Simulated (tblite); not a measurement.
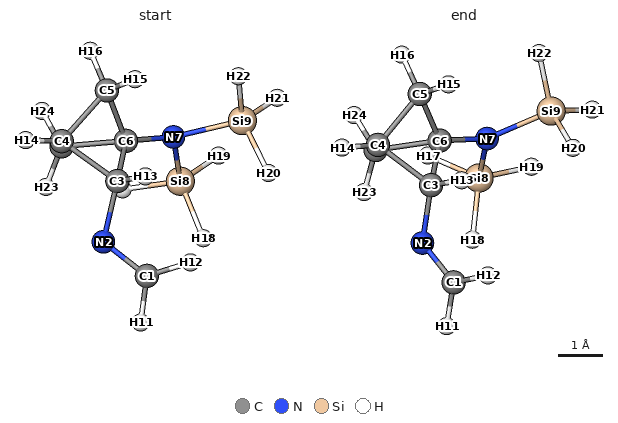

The structure of C₆H₁₄N₂Si₂ before (left) and after (right) a relaxation, at one scale.

A ball-and-stick model, seen at a tilt.

Level of theory: GFN2-xTB geometry optimisation, gas phase in tblite. 

Describe what moved and what it gained.

Over 128 geometry steps the energy falls by 63.6 kJ/mol. An H atom moves most after the best rigid fit: 0.98 Å. Largest moves by element: H 0.98 Å, Si 0.30 Å, N 0.29 Å, C 0.28 Å. Among the contacts that change: Si–Si 2.732 → 3.115 Å, C–N 1.479 → 1.408 Å, C–C 1.593 → 1.534 Å, C–C 1.525 → 1.568 Å. Bond angles that change, for instance: Si–N–Si 106.0° → 126.7°, C–N–Si 122.7° → 115.5°, C–N–C 113.6° → 120.3°. Among other motions, torsion angles change about C–N by about 30°, N–Si by about 25°, N–Si by about 25°. Cost: 1.5 s on 1 thread of Arm Neoverse V1, on a shared host.
